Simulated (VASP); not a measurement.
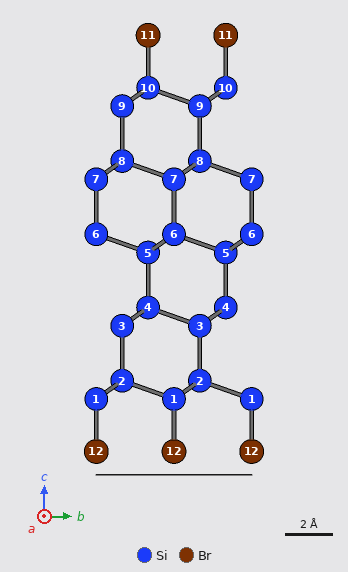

This is the input geometry for a relaxation of a slab of composition Si₅Br. The picture is a ball-and-stick view of the 2 × 2 repeat of the cell, outlined in the plane, without the vacuum, seen along the a axis.

The run lets the atoms move in a fixed cell.

Level of theory: VASP, Kohn-Sham DFT of a periodic cell, PBEsol, VASP PAW PBE potentials, recommended.

The input:
```
PREC = Accurate
ENCUT = 520
EDIFF = 1E-7
ISMEAR = 0
SIGMA = 0.03
LREAL = False
LASPH = True
NELM = 120
ALGO = Normal
ISIF = 2
LWAVE = False
LCHARG = False
LDIPOL = True
IDIPOL = 3
DIPOL = 0.5 0.5 0.500
GGA = PS
IBRION = 2
NSW = 90
EDIFFG = -0.01
KPAR = 4
```

Launched with:
```bash
cat potpaw_PBE.64/Si/POTCAR potpaw_PBE.64/Br/POTCAR > POTCAR
mpirun -np 4 vasp_std > vasp.out
```

The structure:
```xyz
12
Lattice="3.8436 0.0000 0.0000 -1.9218 3.3287 0.0000 0.0000 0.0000 31.8377" Properties=species:S:1:pos:R:3 pbc="T T T"
Si    0.0000    0.0000    9.2500
Si    1.9218    1.1096   10.0346
Si    1.9218    1.1096   12.3883
Si    0.0000    2.2191   13.1729
Si    0.0000    2.2191   15.5266
Si    0.0000    0.0000   16.3112
Si    0.0000    0.0000   18.6649
Si    1.9218    1.1096   19.4494
Si    1.9218    1.1096   21.8032
Si    0.0000    2.2191   22.5877
Br    0.0000    2.2191   24.8377
Br    0.0000    0.0000    7.0000
```

Question: What does the optimiser find from here?

Answer: Over 15 geometry steps the energy falls by 10.3 meV per cell of the calculation. The largest force component goes from 0.33 to 0.0093 eV/Å. The largest moves relative to the layer's centre, 0.039 Å, are those of Br11 and Br12. Br12 goes along the normal (+c). By element the largest moves are Br 0.039 Å, Si 0.017 Å. The cell stays as it was. Near-neighbour distances that change, for instance: Si10–Br11 2.250 → 2.228 Å, Si1–Si2 2.354 → 2.348 Å.

Time and hardware: the PBEsol relaxation behind this (12 atoms in its input) took 17 min on 4 MPI ranks of Intel Xeon Platinum 8259CL (Skylake/Cascade Lake). The host was shared with other jobs.
